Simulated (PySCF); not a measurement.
# doublet [S2F2]−: levels of theory compared

Wanted: a comparison of 6 runs (U-wB97X/def2-SVPD, UBLYP/def2-SVPD, UCAM-B3LYP/def2-SVPD, UM06-L/def2-SVPD, UPBE/def2-SVPD, UTPSS/def2-SVPD) of doublet [S2F2]−. The job is set up through a Python script.

Program for the calculation: PySCF 2.14.0.

3 further runs of the same task are left out: 3 set aside as unsound or not needed.

## (1) Starting point

[S2F2]−: 4 atoms, total charge -1, spin state doublet. SMILES of the parent species: `FS(F)=S`. The coordinates come from a GFN2-xTB relaxation. That shape belongs to the parent species and isn't relaxed for this state.

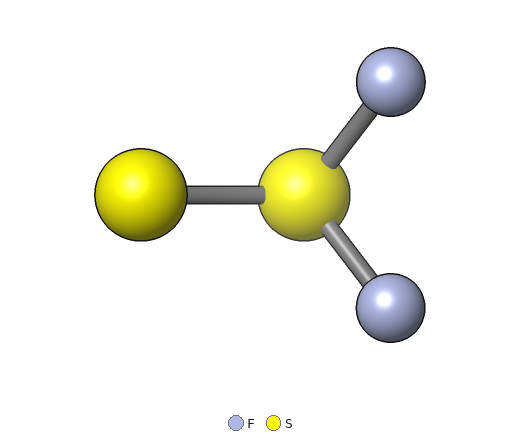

Viewed from a chosen angle; fluorine light blue, sulfur yellow.

## (2) A single-point energy at U-wB97X/def2-SVPD (run 1)

job.py

```python
from pyscf import gto, dft

molecule = gto.Mole()
molecule.atom = [
    ('F', (0.766610, 0.341640, 1.237090)),
    ('S', (-0.514710, -0.073220, 0.231030)),
    ('F', (0.333030, -1.428520, -0.291570)),
    ('S', (-0.584940, 1.160090, -1.176550)),
]
molecule.charge = -1
molecule.basis = 'def2-svpd'
molecule.spin = 1
molecule.verbose = 3
molecule.max_memory = 1860
molecule.build()

calc0 = dft.UKS(molecule)
calc0.xc = 'wb97x'
calc0.grids.level = 5
calc0.conv_tol = 1e-10
calc0.kernel()
if not calc0.converged:
    calc0 = calc0.newton().run(calc0.mo_coeff, calc0.mo_occ)

e_final = calc0.e_tot
print('E = %.10f Eh' % e_final)
```

Started as:

```sh
$ OMP_NUM_THREADS=1 python job.py
```

The log of the run:

```text
converged SCF energy = -995.614352760992  <S^2> = 0.75558798  2S+1 = 2.0055802
E = -995.6143527610 Eh
```

It took 47 s on 1 thread of Arm Neoverse V1, shared host; peak memory 0.52 GiB.

## (3) The energy at UBLYP/def2-SVPD (run 2)

input.py

```python
from pyscf import gto, dft

mol = gto.M(
    atom='''
F      0.766610     0.341640     1.237090
S     -0.514710    -0.073220     0.231030
F      0.333030    -1.428520    -0.291570
S     -0.584940     1.160090    -1.176550
''',
    charge=-1,
    verbose=4,
    basis='def2-svpd',
    max_memory=1860,
    spin=1,
)

mf = dft.UKS(mol)
mf.xc = 'blyp'
mf.grids.level = 5
mf.conv_tol = 1e-10
mf.kernel()
if not mf.converged:
    mf = mf.newton().run(mf.mo_coeff, mf.mo_occ)

e_tot = mf.e_tot
print('Final energy', e_tot)
```

Started as:

```sh
$ OMP_NUM_THREADS=1 python input.py
```

The log of the run:

```text
PySCF version 2.14.0

[... 55 lines left out ...]
WARN: HOMO -0.116244500645249 >= LUMO -0.116244500645248
[... 54 lines left out ...]
converged SCF energy = -995.665794402973  <S^2> = 0.75194927  2S+1 = 2.0019483
Final energy -995.6657944029735
```

Wall time 31 s (1 thread of Arm Neoverse V1, shared host); peak memory 0.52 GiB.

## (4) A single-point energy at UCAM-B3LYP/def2-SVPD (run 3)

calc.py

```python
from pyscf import gto, dft

molecule = gto.M(
    atom='''
F      1.448683     0.645606     2.337761
S     -0.972661    -0.138366     0.436583
F      0.629335    -2.699512    -0.550987
S     -1.105376     2.192252    -2.223357
''',
    unit='bohr',
    max_memory=1860,
    verbose=3,
    charge=-1,
    basis='def2-svpd',
    spin=1,
)

myscf = dft.UKS(molecule)
myscf.xc = 'cam-b3lyp'
myscf.grids.level = 5
myscf.conv_tol = 1e-10
myscf.kernel()
if not myscf.converged:
    myscf = myscf.newton().run(myscf.mo_coeff, myscf.mo_occ)

e_final = myscf.e_tot
print('E = %.10f Eh' % e_final)
```

Started as:

```sh
$ OMP_NUM_THREADS=1 python calc.py
```

The log of the run:

```text
converged SCF energy = -995.645967393364  <S^2> = 0.75531145  2S+1 = 2.0053044
E = -995.6459673934 Eh
```

Wall time 48 s (1 thread of Arm Neoverse V1, shared host); peak memory 0.52 GiB.

Runs 4 to 5 aren't shown in full; the table further down has their settings and results.

## (5) A single-point energy at UTPSS/def2-SVPD (run 6)

job.py

```python
from pyscf import gto, dft

system = gto.M(
    atom=[
    ('F', (0.766610, 0.341640, 1.237090)),
    ('S', (-0.514710, -0.073220, 0.231030)),
    ('F', (0.333030, -1.428520, -0.291570)),
    ('S', (-0.584940, 1.160090, -1.176550)),
],
    verbose=4,
    basis='def2-svpd',
    charge=-1,
    max_memory=1860,
    spin=1,
)

myscf = dft.UKS(system, xc='tpss')
myscf.grids.level = 5
myscf.conv_tol = 1e-10
myscf.kernel()
if not myscf.converged:
    myscf = myscf.newton().run(myscf.mo_coeff, myscf.mo_occ)

e_tot = myscf.e_tot
print('E(%s) = %.9f' % ('TPSS', e_tot))
```

Started as:

```sh
$ OMP_NUM_THREADS=1 python job.py
```

The log of the run:

```text
PySCF version 2.14.0

[... 54 lines left out ...]
WARN: HOMO -0.12413431296403 >= LUMO -0.124134312964031
[... 54 lines left out ...]
converged SCF energy = -995.735563763156  <S^2> = 0.75302749  2S+1 = 2.0030252
E(TPSS) = -995.735563763
```

Run time: 72 s. Hardware: 1 thread of Arm Neoverse V1, shared host; peak memory 0.58 GiB.

## (6) Overview of the runs

```csv
run,level,energy (Eh),HOMO energy (eV),LUMO energy (eV),⟨S²⟩,wall time
1,U-wB97X/def2-SVPD,-995.614353,-0.89,5.57,0.756,47 s
2,UBLYP/def2-SVPD,-995.665794,2.46,3.30,0.752,31 s
3,UCAM-B3LYP/def2-SVPD,-995.645967,-0.01,4.64,0.755,48 s
4,UM06-L/def2-SVPD,-995.634466,2.64,3.71,0.753,71 s
5,UPBE/def2-SVPD,-995.163312,2.34,3.26,0.752,31 s
6,UTPSS/def2-SVPD,-995.735564,2.29,3.41,0.753,72 s
```

## (7) Results

| quantity | value |
| --- | --- |
| run 6: total energy | -995.73556 Eh |
| run 6: HOMO energy (highest over α and β) | 2.29 eV |
| run 6: LUMO energy (lowest over α and β) | 3.41 eV |
| run 6: ⟨S²⟩ | 0.753 |

In words: Totals of different functionals can't be ranked against each other. In runs 2, 4, 5, 6 the HOMO lies above zero, so the outermost electron may be held by the basis alone. All runs together took 5 min, the longest 72 s.
